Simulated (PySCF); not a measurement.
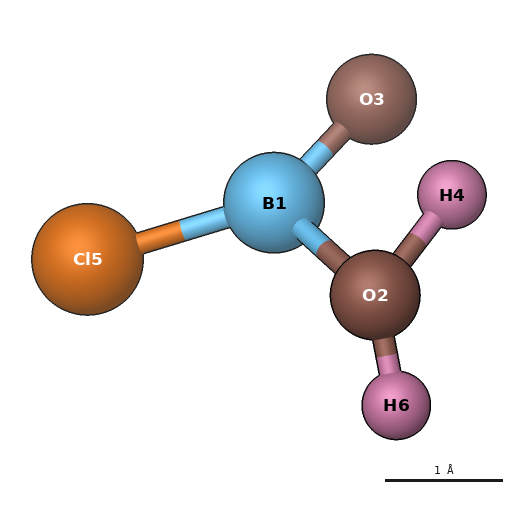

(Drawn from a calculation with PySCF.)

Numbered structure. Geometry: start.

What are the angles O2–B1–O3, O2–B1–Cl5, O3–B1–Cl5, B1–O2–H4, B1–O2–H6, H4–O2–H6?

| angle | degrees |
| --- | --- |
| O2–B1–O3 | 99.9 |
| O2–B1–Cl5 | 119.4 |
| O3–B1–Cl5 | 140.7 |
| B1–O2–H4 | 71.1 |
| B1–O2–H6 | 126.1 |
| H4–O2–H6 | 126.8 |

The PBE0-D4/def2-SVP run behind this (6 atoms in its input) took 30 s of wall time on 4 threads of Arm Neoverse V1. The host was shared with other jobs, which can slow a run.
